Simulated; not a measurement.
# WTeS: electron bands

A single layer of WTeS with a hexagonal cell, 3.4 Å from its lowest to its highest nuclei, a = 3.317 Å in the plane. The plot shows bands taken from a PBEsol calculation with spin–orbit coupling by the program (a plane-wave cutoff of 420 eV and 9 × 9 × 1 k-points). Dots are the computed points. Zero is the top of the valence band.

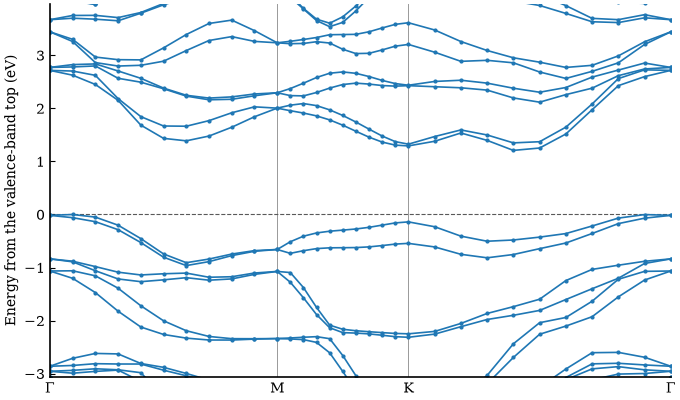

## Questions

1. Where on the path is the highest filled state?
2. Where does the lowest empty state lie?
3. Is the gap on this path direct, and how large is it?

## Answers

1. Between Γ and M (about 10 % of the way from Γ). Another maximum, between Γ and K (about 10 % of the way from Γ), lies only 2 meV lower.
2. Between K and Γ (about 40 % of the way from K).
3. Indirect, 1.21 eV; the smallest vertical gap is 1.43 eV.

PBEsol as a rule gives too small a gap, so the measured one is probably larger.

Run time: 25 s on 4 threads of Arm Neoverse V2, shared host (SCF and bands, PBEsol, spin-orbit, TeWS, 3 atoms, k-mesh 9×9×1, cutoff 420 eV).
